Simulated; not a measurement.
A series of calculations on B₂H₃SCl

### Relaxation

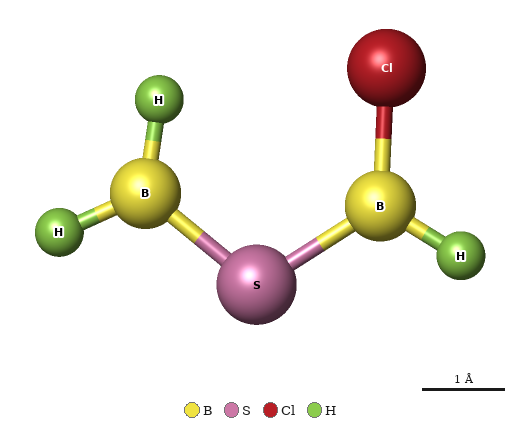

Starting structure of B2H3SCl. The picture is a ball-and-stick view, seen face on.

The run was meant to prepare an end point of a later path (torsion) calculation, from a guessed geometry; whether the relaxed structure still is that end point isn't judged here.

These are results of RHF/def2-SVP, not measurements.

The input:
```yaml
crystal:
  periodic: [false, false, false]
  atoms:
    - { symbol: B, position_ang: [0.15621, -0.48385, -1.37256] }
    - { symbol: S, position_ang: [-0.99042, 0.44289, -0.38399] }
    - { symbol: B, position_ang: [-0.32767, 0.55923, 1.29357] }
    - { symbol: Cl, position_ang: [1.13112, -0.13187, 1.80658] }
    - { symbol: H, position_ang: [1.14672, -0.89397, -0.91599] }
    - { symbol: H, position_ang: [-0.1378, -0.65149, -2.48739] }
    - { symbol: H, position_ang: [-0.97815, 1.15906, 2.05979] }
basis:
  gaussian: { orbitals: def2-SVP }
hamiltonian:
  xc: hf
relax:
  f_tol: 0.015
  max_steps: 40
output:
  orbitals: {}
```

Launched with:
```bash
dft run input.yaml --threads 1 --pin off --max-ram 2048MiB --backend cpu --events-out ev --progress --plain --runs-dir out
```

**Predict the outcome.**

Over 6 accepted moves (7 points after the start) the energy falls by 2.43 kcal/mol. Largest force component: 1.5 eV/Å at the start, 0.0023 eV/Å at the end. The line search rejected the trial step at point 6 of the run, counted from 0. Cl4 moves most after the best rigid fit: 0.075 Å. Largest moves by element: Cl 0.075 Å, H 0.066 Å, B 0.030 Å, S 0.018 Å. Some distances before and after: B3–Cl4 1.694 → 1.756 Å, B1–S2 1.775 → 1.816 Å, B1–H5 1.165 → 1.190 Å, S2–B3 1.807 → 1.821 Å. The run took 9.3 s on 1 thread of Arm Neoverse V2, with other jobs on the host, peak memory 0.14 GiB.

History of the run:

```
step  E − E(0), kcal/mol  largest force component, eV/Å      note
   0                0.00                         1.5135          
   1               -1.96                         0.7146          
   2               -2.34                         0.3009          
   3               -2.35                         0.1433          
   4               -2.35                         0.1423          
   5               -2.43                         0.0221          
   6               -2.43                         0.0378  rejected
   7               -2.43                         0.0023
```

The structure at the end:

```xyz
7

B     0.1640   -0.4973   -1.3977
S    -1.0024    0.4568   -0.3841
B    -0.3442    0.5735    1.3098
Cl    1.1707   -0.1166    1.8681
H     1.1728   -0.9426   -0.9517
H    -0.1520   -0.6464   -2.5390
H    -1.0088    1.1727    2.0947
```

After the run, drawn alike:

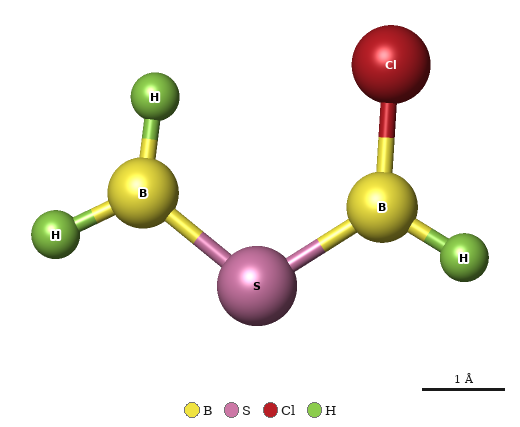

### Relaxation

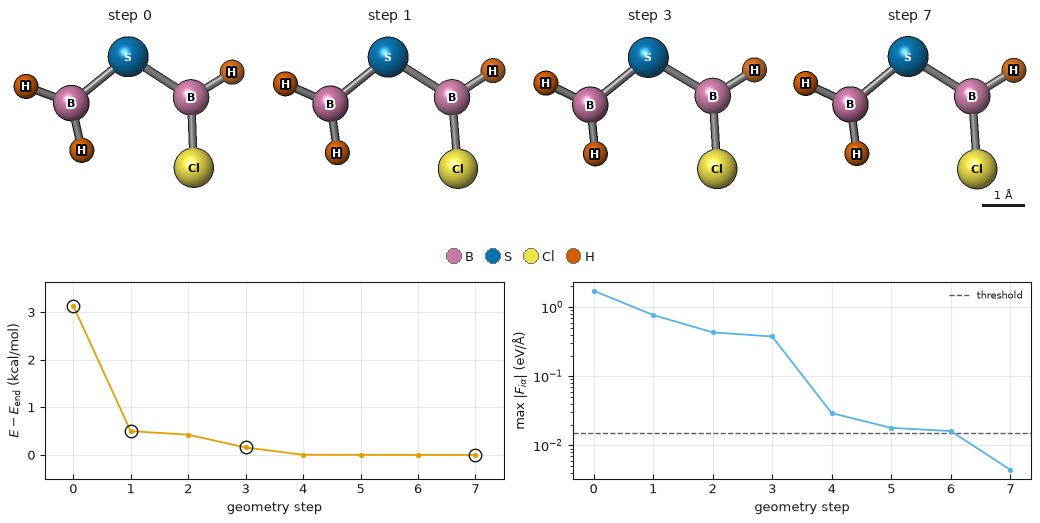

Frames of a relaxation of B₂H₃SCl, marked on the history of the run. Style: ball-and-stick. Shown face on.

The run was meant to prepare an end point of a later path (torsion) calculation, from a guessed geometry; whether the relaxed structure still is that end point isn't judged here.

All numbers below come from RHF/def2-SVP. Settings: no spin polarisation; force threshold 0.015 eV/Å; at most 40 steps.

### What happens along the run?

An H atom moves most after the best rigid fit: 0.14 Å. By element the largest moves are H 0.14 Å, Cl 0.09 Å, B 0.04 Å, S 0.01 Å. Among the contacts that change: B–Cl 1.694 → 1.756 Å, B–S 1.775 → 1.816 Å, B–H 1.165 → 1.194 Å, B–S 1.807 → 1.821 Å. Among the angles between lasting bonds that change: S–B–H 116.4° → 122.2°, S–B–H 121.0° → 115.4°. After 7 geometry steps the energy has fallen by 3.14 kcal/mol. The largest force component goes from 1.7 to 0.0044 eV/Å. The run took 10 s on 1 thread of Arm Neoverse V2 (shared host), peak memory 0.14 GiB. From step 0 to 1: an H atom moves most (0.12 Å), energy −2.64 kcal/mol. From step 1 to 3: an H atom moves most (0.06 Å), energy −0.34 kcal/mol. From step 3 to 7: an H atom moves most (0.04 Å), energy −0.16 kcal/mol.

### Path

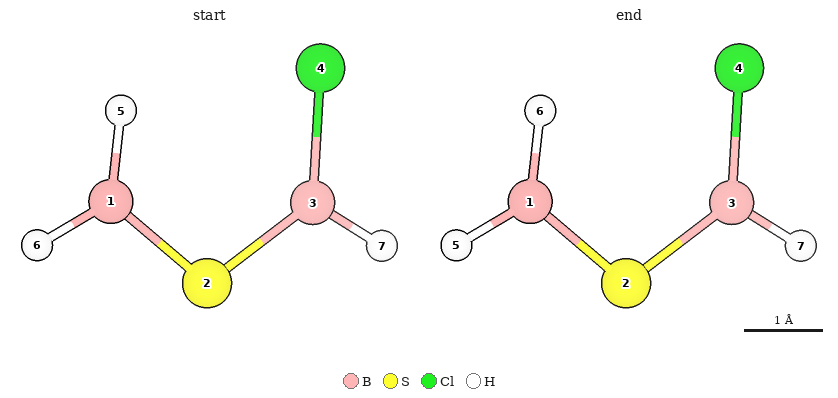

The two relaxed end points of a path for B2H3SCl. The picture is a ball-and-stick view, seen at a tilt.

All numbers below come from RHF/def2-SVP.

Settings: 7 movable images; climbing image; force threshold 0.05 eV/Å; iteration limit 60.

Start:
```xyz
7

B     0.1641   -0.4973   -1.3977
S    -1.0025    0.4565   -0.3841
B    -0.3444    0.5734    1.3098
Cl    1.1707   -0.1164    1.8681
H     1.1730   -0.9423   -0.9517
H    -0.1519   -0.6465   -2.5391
H    -1.0090    1.1724    2.0948
```

End:
```xyz
7

B     0.1636   -0.4980   -1.3975
S    -1.0047    0.4527   -0.3829
B    -0.3441    0.5739    1.3096
Cl    1.1718   -0.1144    1.8676
H    -0.1539   -0.6500   -2.5380
H     1.1758   -0.9376   -0.9534
H    -1.0085    1.1734    2.0946
```

**Predict the minimum-energy path and its barrier.**

The barrier is about 34.8 kJ/mol in both directions, with image 4 at the top; the ends have the same energy. The motion is a rotation about the B1–S2 bond by about 180°. No bond forms or breaks between the ends. Bond angles that change up to the highest image, for instance: B1–S2–B3 108.7° → 100.4°, S2–B1–H6 115.4° → 119.0°. The band converged in 11 iterations, with a climbing image at the top.

Energies of the converged images:

```
image  path (Å)  E (kJ/mol)
    0      0.00         0.0
    1      0.53         3.7
    2      1.05        16.2
    3      1.58        29.9
    4      2.10        34.8
    5      2.63        29.7
    6      3.15        16.0
    7      3.68         3.5
    8      4.21         0.0
```

The geometry at the top of the path:

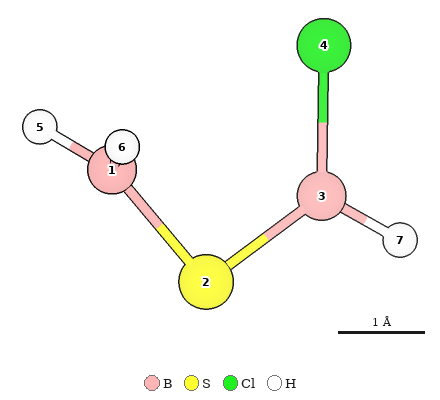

The run took 72 s on 1 thread of Arm Neoverse V2, on a shared host, peak memory 0.14 GiB.
